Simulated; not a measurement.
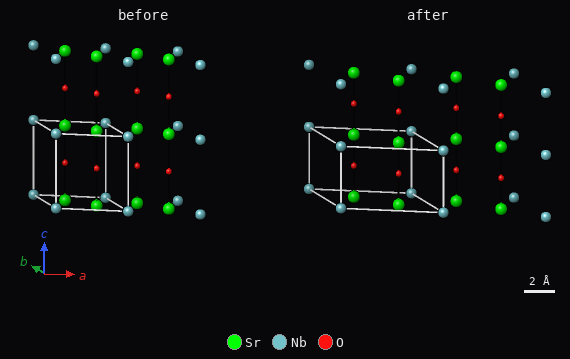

The structure of crystalline Sr2NbO2 (a generated structure, set up in P6/mmm) (coarse preliminary run) before (left) and after (right) a relaxation, at one scale.

The picture is a ball-and-stick view of the cell of the calculation, repeated 2 × 1 × 2 with one cell outlined, seen slightly off an axis.

Computed with DFT PBE, scalar-relativistic, plane waves, PAW. Settings: plane-wave cutoff 420 eV; k-point mesh 6 × 6 × 4; occupations gaussian; smearing width 0.1 eV; collinear spin; cell and atoms relaxed; force threshold 0.04 eV/Å; at most 70 steps.

Q: Describe what moved and what it gained.

A: No atom moves by more than 0.005 Å relative to the cell. The volume changes by +67.3 %, with a = b 5.085 → 7.217 Å (+41.9 %), c 5.240 → 4.353 Å (−16.9 %). Near-neighbour distances that change, for instance: Nb–Sr 2.936 → 4.167 Å, Sr–Sr 2.936 → 4.167 Å, O–Sr 2.620 → 2.176 Å. The space group stays P6/mmm (No. 191). The energy falls by 1113 meV per atom in 11 accepted moves (14 points after the start). All forces vanish by symmetry, so only the cell relaxes. Pressure: 6.05 GPa at the start and 0.12 GPa at the end. The SCF was repeated 3 times at an unchanged geometry on a basis and grid sized afresh for the cell, which shifted the energy by 100 meV per atom at most. The run took 3.4 min on 1 thread of Intel(R) Xeon(R) Platinum 8259CL CPU @ 2.50GHz (Skylake/Cascade Lake), on a shared host, peak memory 0.61 GiB.

Limits of the set-up: without a dispersion correction the spacing of layers or molecules that only dispersion holds together is unreliable.
